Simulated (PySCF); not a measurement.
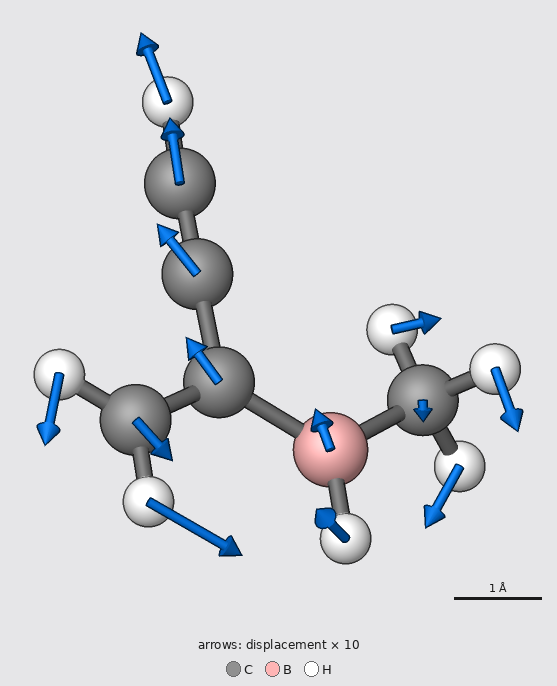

This is a relaxation of C₅H₇B. The starting structure is drawn; blue arrows show the displacements, magnified 10 times. The two geometries are superimposed by the best rigid fit.

Style: ball-and-stick. Shown at a tilt.

The start comes from GFN2-xTB. Its atoms were then displaced at random by about 0.01 Å.

The calculation used PBE0-D3(BJ)/def2-SVP geometry optimisation, gas phase (PySCF 2.14.0, density-fitted response routines). 

Question: Which element moves most?

Answer: Hydrogen: up to 0.13 Å, against 0.09 Å for carbon.

Question: What did the optimiser do to the structure, and how much energy did it gain?

Answer: After 7 geometry steps the energy has fallen by 4.60 kcal/mol. An H atom moves most after the best rigid fit: 0.13 Å. Largest moves by element: H 0.13 Å, C 0.09 Å, B 0.06 Å. Near-neighbour distances that change, for instance: C–H 1.047 → 1.095 Å, B–H 1.168 → 1.215 Å, C–H 1.079 → 1.108 Å, C–C 1.191 → 1.215 Å. Among the angles between lasting bonds that change: C–C–C 115.8° → 120.9°, C–C–B 124.0° → 119.0°, C–B–C 121.0° → 124.0°.

The PBE0-D3(BJ)/def2-SVP geometry optimisation behind this (13 atoms in its input) took 41 s on one thread of Arm Neoverse V1, with a peak memory of 0.51 GiB. The host was shared with other jobs, which can slow a run.
